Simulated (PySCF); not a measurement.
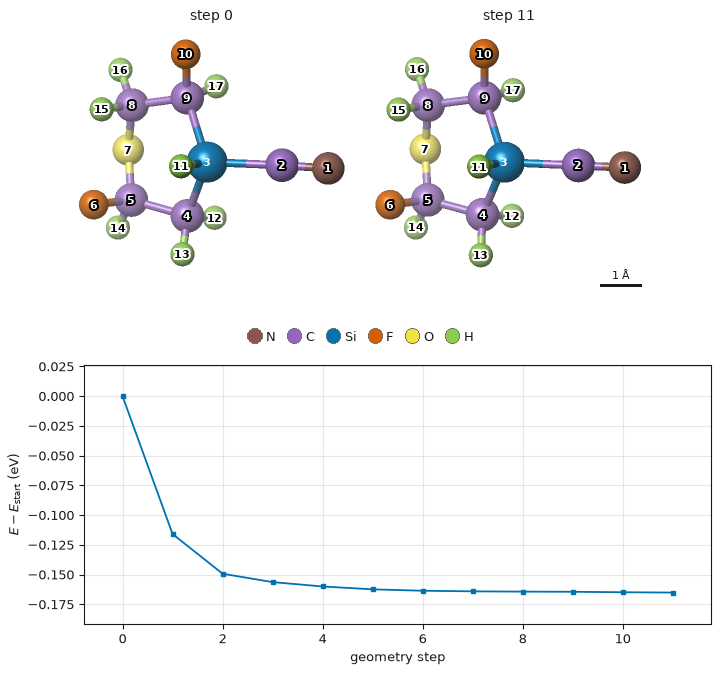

First and last geometry of a relaxation of C₅H₇F₂NOSi, with the history of the run. A ball-and-stick model, seen at a tilt.

The start comes from GFN2-xTB. Its atoms were then displaced at random by about 0.01 Å.

Level of theory: PBE0-D3(BJ)/def2-SVP geometry optimisation, gas phase in PySCF. 

Read the history and describe the run.

It converged. Over 11 geometry steps the energy falls by 0.165 eV. The largest move after the best rigid fit is that of H17, 0.11 Å. Largest moves by element: H 0.11 Å, C 0.06 Å, F 0.05 Å, N 0.04 Å, Si 0.02 Å, O 0.02 Å. Near-neighbour distances that change, for instance: C4–H13 1.047 → 1.100 Å, C4–C5 1.562 → 1.523 Å, C4–H12 1.073 → 1.102 Å, C2–Si3 1.876 → 1.857 Å. Among the angles between lasting bonds that change: C5–C4–H13 106.0° → 109.8°, Si3–C4–H12 112.2° → 108.4°, Si3–C9–H17 112.6° → 109.2°. Cost: 2.2 min on 1 thread of Intel(R) Xeon(R) 6975P-C, with other jobs on the host.
